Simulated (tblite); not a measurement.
# C4H8AlFS: the cost of one run

Programs: tblite 0.8.0 and PySCF 2.14.0, with density-fitted response routines of our own. Each step states its level of theory. These are calculated values for one molecule in the gas phase, unless marked as measured. Atoms count from 0, in the outputs and in this text.

## (1) The molecule as given

15 atoms, charge 0, multiplicity 1; geometry from: force field or distance geometry start.

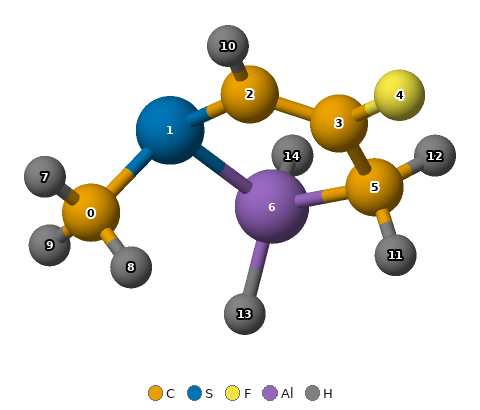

The starting geometry (carbon amber, sulfur blue, fluorine yellow, aluminium purple, hydrogen grey), atoms numbered.

## (2) Optimising the geometry with GFN2-xTB

What the job is given:

```
{"job": {"kind": "relax", "xc": "GFN2-xTB", "basis": "xTB"}, "charge": 0, "multiplicity": 1}
C      2.322500    -0.179500    -0.112800
S      0.782400     0.017700    -1.013100
C     -0.294400    -1.300400    -0.575300
C     -1.367300    -1.067400     0.206100
F     -2.184100    -2.113700     0.545200
C     -1.693100     0.296300     0.745300
Al    -0.394100     1.566500    -0.034900
H      2.872700    -1.047300    -0.506200
H      2.107900    -0.338400     0.967200
H      2.927400     0.735200    -0.232700
H     -0.122200    -2.291200    -0.977700
H     -1.604400     0.298100     1.855800
H     -2.722100     0.587100     0.459400
H      0.453100     2.310700     1.096500
H     -1.088800     2.534200    -1.099500
```

On the command line:

```bash
$ OMP_NUM_THREADS=1 python probes_run.py task.json out
```

The driver reads the jobs from task.json and runs them one after another.

Q: Estimate the wall time and peak memory of this first job on 1 thread of Arm Neoverse N1, shared host.

About 1.9 s, with a peak of 0.18 GiB.
